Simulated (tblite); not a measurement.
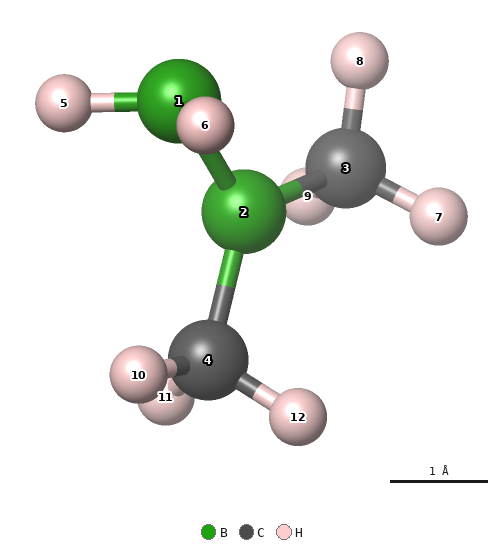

Fig. 1: The starting structure (ball-and-stick view, seen at a tilt; atoms are numbered from 1 in the order of the input). Bond lengths as drawn: B–B 1.66 Å, B–C 1.59 to 1.61 Å, B–H 1.19 to 1.20 Å and C–H 1.10 to 1.12 Å.

# C$_{2}$H$_{8}$B$_{2}$ (charge −1): geometry relaxation

System: C$_{2}$H$_{8}$B$_{2}$, charge −1, multiplicity 2.
Method: GFN2-xTB geometry optimisation, gas phase (tblite 0.8.0).

It belongs to a series of runs on one base structure; here: X = H replaced by BMe2.

Input file:
```
{"job": {"kind": "relax", "xc": "GFN2-xTB", "basis": "xTB"}, "charge": -1, "multiplicity": 2}
B     -0.490400     1.656000     0.555900
B      0.035400     0.162800     0.043200
C      1.608900    -0.148000    -0.023400
C     -1.002300    -0.967500    -0.358000
H     -1.144400     2.160200    -0.302100
H     -1.176100     1.532900     1.529500
H      1.845700    -0.991100     0.639200
H      2.192800     0.749300     0.289700
H      1.875900    -0.413200    -1.068200
H     -2.046600    -0.606600    -0.234700
H     -0.835600    -1.275000    -1.406400
H     -0.862200    -1.860600     0.309400
```

The first line tells a small driver script what to run in tblite; the rest is the geometry in Å.

Hardware: 1 CPU thread, shared host.

Launched with:
```bash
OMP_NUM_THREADS=1 python <driver script> task.json out
```

The program's output:
```
step      E/eV     max force
  0    -295.56111    1.605
  1    -295.67786    1.110
  2    -295.81849    1.258
  3    -295.89443    1.202
  4    -296.00367    0.879
  5    -296.04864    0.597
  6    -296.10517    0.750
  7    -296.14888    0.765
  8    -296.20105    0.762
  9    -296.27060    0.723
 10    -296.40696    1.286
 11    -296.53107    1.538
 12    -296.69258    1.672
 13    -296.82527    1.250
 14    -296.95160    1.027
 15    -297.03038    0.766
 16    -297.08868    0.717
 17    -297.12941    0.845
 18    -297.18224    1.013
 19    -297.26185    0.738
 20    -297.30453    0.588
 21    -297.33104    0.421
 22    -297.35043    0.401
 23    -297.36518    0.508
 24    -297.38277    0.488
 25    -297.40023    0.388
 26    -297.41233    0.349
 27    -297.42094    0.280
 28    -297.42790    0.254
 29    -297.43450    0.218
 30    -297.43947    0.183
 31    -297.44196    0.105
 32    -297.44298    0.100
 33    -297.44379    0.079
 34    -297.44466    0.079
 35    -297.44526    0.059
 36    -297.44573    0.044
 37    -297.44596    0.042
 38    -297.44613    0.038
 39    -297.44628    0.032
 40    -297.44642    0.030
 41    -297.44652    0.027
 42    -297.44662    0.031
 43    -297.44677    0.031
 44    -297.44699    0.032
 45    -297.44723    0.031
 46    -297.44739    0.029
 47    -297.44747    0.022
 48    -297.44753    0.020
 49    -297.44757    0.012
 50    -297.44760    0.009
```

Trajectory as extended XYZ (Å, eV, eV/Å), 18 of the 51 frames kept, from step=0 to step=50:
```
12
Properties=species:S:1:pos:R:3:forces:R:3 step=0 energy=-295.56111
B    -0.4904    1.6560    0.5559   -0.5940  -1.2270  -0.3640
B     0.0354    0.1628    0.0432    0.5840   1.3850   0.5640
C     1.6089   -0.1480   -0.0234    0.0850  -0.0500  -0.3070
C    -1.0023   -0.9675   -0.3580   -0.1400  -0.5580   0.2250
H    -1.1444    2.1602   -0.3021   -0.2890   1.0140  -0.3840
H    -1.1761    1.5329    1.5295   -0.1810   0.5760   0.8250
H     1.8457   -0.9911    0.6392    0.4060   0.0610  -0.2130
H     2.1928    0.7493    0.2897   -0.0890  -0.8200  -0.2760
H     1.8759   -0.4132   -1.0682    0.3510  -0.0160   0.5120
H    -2.0466   -0.6066   -0.2347    0.5220  -0.4480  -0.2250
H    -0.8356   -1.2750   -1.4064   -0.3480  -0.2370   0.2820
H    -0.8622   -1.8606    0.3094   -0.3080   0.3200  -0.6380
12
Properties=species:S:1:pos:R:3:forces:R:3 step=3 energy=-295.89443
B    -0.5742    1.5902    0.5335   -1.0570   0.5630   0.1060
B     0.0713    0.2189    0.0693   -0.2760  -0.8690  -0.3040
C     1.6117   -0.1579   -0.0354    0.0760  -0.1410   0.1140
C    -0.9887   -0.9775   -0.3478    0.3820   0.3700  -0.0900
H    -1.1602    2.2487   -0.3229    0.1040   0.4780   0.2320
H    -1.1892    1.5874    1.5942   -0.0530   0.4080   0.1120
H     1.8804   -0.9890    0.6205    0.1760  -0.2110  -0.0010
H     2.2015    0.6941    0.2702    0.4960   0.1990   0.0580
H     1.9110   -0.4213   -1.0436    0.2620  -0.2200  -0.3400
H    -2.0166   -0.6404   -0.2508   -0.1980   0.0370   0.0230
H    -0.8620   -1.2964   -1.3860    0.0410  -0.1290  -0.1320
H    -0.8839   -1.8574    0.2727    0.0480  -0.4860   0.2200
12
Properties=species:S:1:pos:R:3:forces:R:3 step=6 energy=-296.10517
B    -0.7477    1.5806    0.5198    0.3130  -0.1360  -0.1090
B     0.0538    0.2025    0.0655   -0.1210   0.2700  -0.0130
C     1.6370   -0.1735   -0.0446    0.0530   0.1580  -0.2110
C    -0.9618   -0.9869   -0.3423   -0.3830  -0.6200   0.1780
H    -1.1575    2.3880   -0.3018    0.3800   0.4240   0.4120
H    -1.2177    1.6840    1.6523   -0.4770  -0.0190  -0.3520
H     1.9286   -1.0164    0.6061   -0.1440   0.0740  -0.0900
H     2.2676    0.6687    0.2600    0.0690  -0.0080  -0.0340
H     1.9688   -0.4548   -1.0575   -0.0160  -0.0300   0.0220
H    -2.0059   -0.6619   -0.2592    0.0150  -0.0010   0.0930
H    -0.8708   -1.3269   -1.3864    0.2290   0.0840   0.0390
H    -0.8932   -1.9040    0.2620    0.0810  -0.1970   0.0650
12
Properties=species:S:1:pos:R:3:forces:R:3 step=9 energy=-296.27060
B    -0.7951    1.5839    0.5048    0.4530  -0.2810  -0.0870
B    -0.0003    0.1985    0.0490    0.5460   0.2050   0.1480
C     1.6615   -0.1607   -0.0711   -0.4660   0.0220  -0.0310
C    -0.9910   -1.0642   -0.3222    0.3510   0.4110   0.1060
H    -1.0839    2.5213   -0.2103    0.6010   0.3830   0.1210
H    -1.3086    1.7295    1.6089   -0.5330  -0.3520  -0.2690
H     1.9252   -1.0232    0.5872   -0.2470   0.4200  -0.2260
H     2.3235    0.6723    0.2527   -0.3720  -0.3360  -0.2660
H     1.9944   -0.4797   -1.0794   -0.0910   0.2230   0.1900
H    -2.0127   -0.6710   -0.2424    0.0280  -0.5570   0.0380
H    -0.8326   -1.3317   -1.3859   -0.1140  -0.1020   0.4090
H    -0.8794   -1.9756    0.2826   -0.1550  -0.0360  -0.1320
12
Properties=species:S:1:pos:R:3:forces:R:3 step=12 energy=-296.69258
B    -0.6668    1.5847    0.4838   -1.3490   0.8980   0.4110
B     0.0051    0.2242    0.0418   -0.1550  -0.5360   0.0630
C     1.5978   -0.1102   -0.1284    0.0530  -0.2210   0.0830
C    -0.9971   -1.1335   -0.2543    0.8700   1.0010   0.1500
H    -0.7798    2.7352   -0.0013    0.9180  -0.3900   0.1080
H    -1.5821    1.6437    1.3829    0.2360  -0.4710  -0.5160
H     1.8187   -0.9446    0.5298    0.0240  -0.4370   0.3470
H     2.3051    0.6565    0.1961   -0.1920   0.3940  -0.0760
H     1.9694   -0.4567   -1.0928   -0.1720   0.0610  -0.4880
H    -2.0335   -0.7836   -0.1876    0.1220  -0.4390   0.0100
H    -0.7658   -1.3365   -1.3059   -0.3290  -0.3360   0.0240
H    -0.8698   -2.0799    0.3098   -0.0270   0.4750  -0.1170
12
Properties=species:S:1:pos:R:3:forces:R:3 step=15 energy=-297.03038
B    -0.6965    1.6359    0.5024   -0.1800  -0.7020  -0.2490
B    -0.0101    0.2325    0.0615   -0.2420   0.6370   0.2080
C     1.5701   -0.1077   -0.1500    0.1100  -0.0600   0.1160
C    -0.9391   -1.0887   -0.2096   -0.5080  -0.4790  -0.3110
H    -0.5227    2.7924    0.1209    0.2940  -0.2680   0.3290
H    -1.7053    1.5436    1.2024   -0.0400   0.2680  -0.2240
H     1.7630   -0.9399    0.5306    0.2870  -0.2180  -0.0050
H     2.2591    0.6854    0.1557   -0.0860   0.1600  -0.0010
H     1.9258   -0.4314   -1.1400   -0.2710  -0.0250  -0.0280
H    -2.0207   -0.8864   -0.1564    0.1470   0.2410   0.0370
H    -0.7645   -1.3689   -1.2577   -0.0260  -0.0170  -0.1530
H    -0.8579   -2.0675    0.3141    0.5150   0.4630   0.2810
12
Properties=species:S:1:pos:R:3:forces:R:3 step=18 energy=-297.18224
B    -0.7194    1.6231    0.4911    0.0450  -0.0710  -0.1600
B    -0.0486    0.2606    0.0768    0.5880  -0.7620  -0.3150
C     1.5620   -0.1067   -0.1463   -0.3890   0.1120   0.0660
C    -0.9512   -1.1005   -0.2179    0.2220   0.2450  -0.0350
H    -0.3446    2.7697    0.2420   -0.1050  -0.2280   0.3610
H    -1.7809    1.5144    1.0578   -0.2970   0.5500  -0.0340
H     1.7579   -0.9583    0.5305    0.3180   0.2590  -0.2890
H     2.2254    0.7281    0.1373   -0.1000  -0.3260  -0.0460
H     1.8626   -0.4186   -1.1708   -0.2160   0.0770   0.4320
H    -2.0162   -0.9081   -0.1311   -0.2800   0.1160  -0.0580
H    -0.7594   -1.3860   -1.2568   -0.1180  -0.0950  -0.1360
H    -0.7864   -2.0184    0.3614    0.3320   0.1220   0.2130
12
Properties=species:S:1:pos:R:3:forces:R:3 step=21 energy=-297.33104
B    -0.7409    1.5785    0.4616    0.2370   0.3240   0.1260
B    -0.0397    0.2235    0.0616   -0.3590   0.0520  -0.0270
C     1.5311   -0.1034   -0.1302    0.1060  -0.0840  -0.0310
C    -0.9503   -1.0978   -0.2372    0.0910  -0.0010   0.0520
H    -0.2434    2.7112    0.3695   -0.1960  -0.2430   0.2000
H    -1.8552    1.5790    0.9552   -0.0510   0.2710  -0.1840
H     1.8109   -0.9548    0.5023    0.1490   0.0340   0.0490
H     2.1923    0.7283    0.1239    0.0440   0.0010   0.0430
H     1.7883   -0.4053   -1.1500    0.0230  -0.0120  -0.1540
H    -2.0274   -0.9002   -0.1233    0.2710  -0.1880  -0.0300
H    -0.7782   -1.4144   -1.2779   -0.1580  -0.1890   0.1780
H    -0.6864   -1.9454    0.4184   -0.1560   0.0340  -0.2220
12
Properties=species:S:1:pos:R:3:forces:R:3 step=24 energy=-297.38277
B    -0.7438    1.5913    0.4656   -0.0040  -0.0200   0.1240
B    -0.0735    0.2181    0.0519    0.3240   0.3550   0.0820
C     1.5229   -0.1084   -0.1307   -0.0410   0.0920  -0.0690
C    -0.9388   -1.1016   -0.2398   -0.0850  -0.1110  -0.0800
H    -0.1793    2.6742    0.4848   -0.1350  -0.0010   0.1300
H    -1.9142    1.6470    0.8519    0.2010   0.2050  -0.1910
H     1.8535   -0.9508    0.4923   -0.0480   0.0160   0.0070
H     2.1805    0.7322    0.1166   -0.0330  -0.0080  -0.0500
H     1.7506   -0.3995   -1.1648    0.0690   0.0250  -0.0020
H    -2.0045   -0.9304   -0.1165   -0.2310  -0.0860   0.0880
H    -0.8036   -1.4596   -1.2647    0.0480  -0.1620  -0.0780
H    -0.6485   -1.9131    0.4272   -0.0660  -0.3050   0.0390
12
Properties=species:S:1:pos:R:3:forces:R:3 step=26 energy=-297.41233
B    -0.7447    1.6080    0.4781   -0.0740   0.0520   0.0570
B    -0.0758    0.2355    0.0483    0.1830  -0.1740   0.0490
C     1.5220   -0.1037   -0.1424    0.0370   0.0320   0.0340
C    -0.9381   -1.1199   -0.2375    0.0280   0.0730   0.0580
H    -0.1710    2.6885    0.5510   -0.1000  -0.0990   0.0810
H    -1.9374    1.7065    0.7985    0.3010   0.0720  -0.1610
H     1.8675   -0.9425    0.4845   -0.1860   0.0310  -0.0490
H     2.1889    0.7267    0.1097   -0.0400   0.1020  -0.0990
H     1.7554   -0.4008   -1.1758    0.0070   0.0670   0.0520
H    -2.0056   -0.9592   -0.1077   -0.2130  -0.0410   0.0650
H    -0.8081   -1.4947   -1.2563    0.0670  -0.0440  -0.1390
H    -0.6521   -1.9450    0.4235   -0.0080  -0.0710   0.0530
12
Properties=species:S:1:pos:R:3:forces:R:3 step=29 energy=-297.43450
B    -0.7337    1.6127    0.4926    0.0320  -0.1540  -0.1110
B    -0.0706    0.2330    0.0540   -0.1740  -0.1230   0.0470
C     1.5191   -0.0937   -0.1466   -0.0310   0.0400  -0.0210
C    -0.9415   -1.1304   -0.2355   -0.0200  -0.0720   0.0310
H    -0.1427    2.6658    0.6380    0.0120   0.0210   0.0640
H    -1.9323    1.7541    0.7007    0.1070   0.0230  -0.0310
H     1.8581   -0.9334    0.4759   -0.0480   0.0100  -0.0030
H     2.1766    0.7467    0.0922    0.0060   0.0480  -0.0370
H     1.7387   -0.3868   -1.1823    0.0460   0.0270   0.0130
H    -2.0217   -0.9880   -0.0906    0.1630  -0.0430  -0.0450
H    -0.8082   -1.5266   -1.2585   -0.0250   0.1310   0.1610
H    -0.6406   -1.9541    0.4339   -0.0670   0.0930  -0.0670
12
Properties=species:S:1:pos:R:3:forces:R:3 step=32 energy=-297.44298
B    -0.7226    1.6052    0.4910   -0.0400   0.0270  -0.0500
B    -0.0818    0.2196    0.0601    0.0030   0.0340  -0.0130
C     1.5112   -0.0844   -0.1499   -0.0430  -0.0070  -0.0170
C    -0.9437   -1.1394   -0.2310    0.0190   0.0090   0.0420
H    -0.1179    2.6451    0.7013    0.0160  -0.0610   0.0090
H    -1.9228    1.7829    0.6319    0.0280   0.0090   0.0150
H     1.8498   -0.9256    0.4700    0.0370   0.0340   0.0050
H     2.1652    0.7635    0.0786   -0.0430  -0.0210   0.0160
H     1.7281   -0.3747   -1.1858    0.0400  -0.0040  -0.0250
H    -2.0192   -1.0086   -0.0836   -0.0140   0.0080  -0.0200
H    -0.8106   -1.5345   -1.2477    0.0100   0.0610  -0.0060
H    -0.6344   -1.9497    0.4391   -0.0120  -0.0880   0.0450
12
Properties=species:S:1:pos:R:3:forces:R:3 step=35 energy=-297.44526
B    -0.7232    1.6066    0.4829   -0.0180   0.0440   0.0040
B    -0.0846    0.2199    0.0592    0.0370  -0.0240  -0.0110
C     1.5067   -0.0834   -0.1541    0.0480  -0.0180  -0.0020
C    -0.9428   -1.1424   -0.2229   -0.0090  -0.0130   0.0110
H    -0.1149    2.6424    0.7044    0.0130  -0.0560  -0.0130
H    -1.9197    1.7841    0.6322   -0.0160   0.0200   0.0080
H     1.8497   -0.9198    0.4701    0.0100   0.0010  -0.0030
H     2.1605    0.7627    0.0791   -0.0400   0.0280   0.0020
H     1.7362   -0.3744   -1.1887   -0.0060   0.0040   0.0070
H    -2.0192   -1.0098   -0.0860   -0.0250   0.0030   0.0190
H    -0.8071   -1.5229   -1.2442    0.0250   0.0060  -0.0070
H    -0.6406   -1.9636    0.4421   -0.0180   0.0060  -0.0140
12
Properties=species:S:1:pos:R:3:forces:R:3 step=38 energy=-297.44613
B    -0.7243    1.6069    0.4798    0.0120  -0.0360   0.0010
B    -0.0854    0.2174    0.0586   -0.0140  -0.0040   0.0050
C     1.5066   -0.0834   -0.1553   -0.0060   0.0110   0.0070
C    -0.9438   -1.1453   -0.2204   -0.0100   0.0080  -0.0120
H    -0.1041    2.6268    0.7216    0.0210   0.0110  -0.0140
H    -1.9204    1.7970    0.6152   -0.0110   0.0130   0.0080
H     1.8546   -0.9170    0.4688    0.0160  -0.0050  -0.0020
H     2.1507    0.7692    0.0775   -0.0050   0.0240   0.0000
H     1.7335   -0.3715   -1.1907    0.0100  -0.0010   0.0030
H    -2.0211   -1.0135   -0.0832    0.0010  -0.0040   0.0120
H    -0.8058   -1.5227   -1.2429    0.0100  -0.0110   0.0100
H    -0.6394   -1.9647    0.4452   -0.0230  -0.0050  -0.0200
12
Properties=species:S:1:pos:R:3:forces:R:3 step=41 energy=-297.44652
B    -0.7246    1.6045    0.4788    0.0020   0.0030   0.0150
B    -0.0857    0.2155    0.0588   -0.0100  -0.0080   0.0110
C     1.5075   -0.0829   -0.1547   -0.0110   0.0050   0.0040
C    -0.9455   -1.1451   -0.2205    0.0020  -0.0120  -0.0010
H    -0.1018    2.6247    0.7162    0.0180   0.0080  -0.0130
H    -1.9206    1.7996    0.6201    0.0110  -0.0040   0.0000
H     1.8582   -0.9167    0.4687    0.0120   0.0180   0.0010
H     2.1472    0.7736    0.0781   -0.0040  -0.0020  -0.0020
H     1.7368   -0.3716   -1.1898    0.0030   0.0110   0.0070
H    -2.0223   -1.0131   -0.0816   -0.0050   0.0040  -0.0170
H    -0.8028   -1.5215   -1.2420   -0.0190  -0.0090  -0.0170
H    -0.6453   -1.9677    0.4418    0.0030  -0.0150   0.0120
12
Properties=species:S:1:pos:R:3:forces:R:3 step=44 energy=-297.44699
B    -0.7227    1.6021    0.4807    0.0000   0.0220   0.0090
B    -0.0875    0.2115    0.0620    0.0170  -0.0070   0.0050
C     1.5063   -0.0810   -0.1532    0.0240  -0.0050  -0.0020
C    -0.9478   -1.1472   -0.2207   -0.0070  -0.0310  -0.0020
H    -0.0961    2.6253    0.7009    0.0000  -0.0110  -0.0060
H    -1.9176    1.7970    0.6306    0.0110   0.0070   0.0020
H     1.8632   -0.9123    0.4698    0.0020   0.0120   0.0170
H     2.1420    0.7785    0.0793   -0.0080   0.0050   0.0060
H     1.7424   -0.3693   -1.1869   -0.0210   0.0120  -0.0060
H    -2.0246   -1.0108   -0.0840    0.0040  -0.0050  -0.0240
H    -0.8027   -1.5196   -1.2438   -0.0280  -0.0070   0.0010
H    -0.6538   -1.9750    0.4393    0.0060   0.0080   0.0010
12
Properties=species:S:1:pos:R:3:forces:R:3 step=47 energy=-297.44747
B    -0.7198    1.5996    0.4847    0.0070  -0.0090  -0.0190
B    -0.0896    0.2056    0.0665    0.0070   0.0000  -0.0100
C     1.5056   -0.0785   -0.1511    0.0090   0.0020   0.0000
C    -0.9507   -1.1528   -0.2224   -0.0010   0.0050   0.0010
H    -0.0840    2.6168    0.7000    0.0030   0.0080   0.0070
H    -1.9130    1.8070    0.6259    0.0020   0.0020   0.0120
H     1.8731   -0.9051    0.4717   -0.0040   0.0020   0.0150
H     2.1324    0.7877    0.0792    0.0030   0.0100   0.0100
H     1.7413   -0.3631   -1.1855   -0.0180  -0.0010  -0.0110
H    -2.0271   -1.0129   -0.0876   -0.0040  -0.0100  -0.0070
H    -0.8087   -1.5252   -1.2461   -0.0040  -0.0040   0.0070
H    -0.6581   -1.9797    0.4387   -0.0010  -0.0050  -0.0050
12
Properties=species:S:1:pos:R:3:forces:R:3 step=50 energy=-297.44760
B    -0.7186    1.5989    0.4833    0.0000   0.0060  -0.0070
B    -0.0889    0.2046    0.0661   -0.0070   0.0030  -0.0050
C     1.5067   -0.0780   -0.1506   -0.0080   0.0030   0.0040
C    -0.9513   -1.1534   -0.2225    0.0010   0.0010  -0.0030
H    -0.0829    2.6170    0.6977    0.0040   0.0000   0.0030
H    -1.9114    1.8073    0.6292    0.0060  -0.0030   0.0060
H     1.8741   -0.9036    0.4739    0.0000   0.0030  -0.0020
H     2.1316    0.7897    0.0806    0.0020  -0.0020  -0.0030
H     1.7397   -0.3624   -1.1860   -0.0010   0.0000   0.0080
H    -2.0280   -1.0137   -0.0895   -0.0020  -0.0030   0.0040
H    -0.8102   -1.5259   -1.2459    0.0050  -0.0050  -0.0050
H    -0.6596   -1.9814    0.4377   -0.0010  -0.0020   0.0000
```

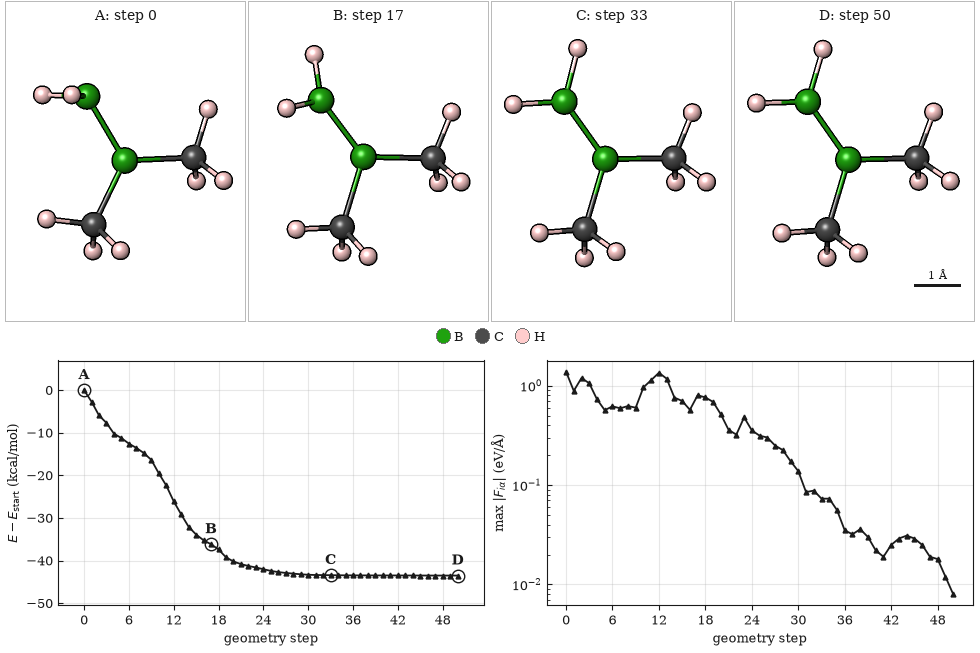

Fig. 2: Frames of the relaxation (ball-and-stick view, seen at a tilt) above the curves, on which the letters mark them (steps are counted from 0).

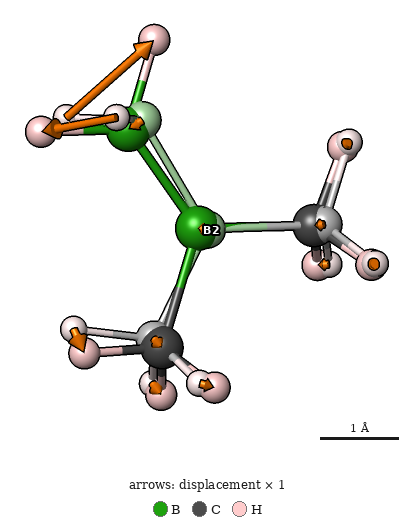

Fig. 3: Start (faint) and end (solid) with the displacements as orange arrows, at true length (ball-and-stick view, seen at a tilt). The two geometries are laid on each other by the best rigid fit. The atom that moves furthest after the best rigid fit is H5 (1.60 Å). By element the largest moves are H 1.60 Å, B 0.22 Å, C 0.18 Å. Distances before and after: B1–B2 1.664 → 1.586 Å, B2–C4 1.586 → 1.634 Å, B2–C3 1.605 → 1.635 Å, B1–H5 1.191 → 1.219 Å. Among the angles that change: B2–B1–H5 109.4° → 125.0°, B2–B1–H6 109.8° → 124.8°, C3–B2–C4 119.5° → 110.4°. The energy falls by 43.5 kcal/mol in 50 geometry steps. The largest force component goes from 1.4 to 0.008 eV/Å. (Atoms are counted from 1 in the order of the input.)

Summary:

| quantity | value |
| --- | --- |
| outcome | converged |
| total energy | −297.4476 eV |
| wall time | 0.76 s |
| peak memory | 0.18 GiB |

Hardware used: one thread of Intel Xeon at 2.5 GHz. The machine was shared with other jobs.
